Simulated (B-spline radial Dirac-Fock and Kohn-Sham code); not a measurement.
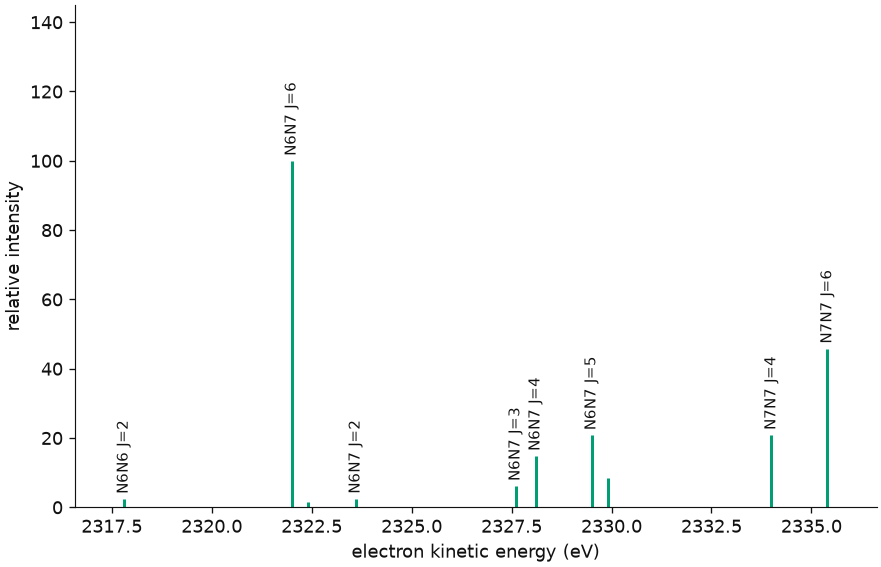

**Figure.** The Auger multiplet of an M5 hole with both final holes in N67, lines labelled by the leading pair of holes and J, as sticks. Kinetic energies count from the vacuum level; very weak lines are left out. Lines are named by their largest jj component, which in light atoms can differ from the customary names. Species: At⁺ in the configuration [Xe] 4f14 5d10 6s2 6p4. Method: Dirac–Fock ΔSCF energies in intermediate coupling of the two holes, Coulomb rates, valence shells as spectators (computed with a B-spline radial code).

Summarise the result.

The strongest line is M5-N6N7 J=6 at 2.3220 keV (44 % of the multiplet), followed by M5-N7N7 J=6 at 2.3354 keV (20 %), M5-N7N7 J=4 at 2.3340 keV (9.3 %), M5-N6N7 J=5 at 2.3295 keV (9.2 %). The lines shown span 2.318 keV to 2.335 keV.
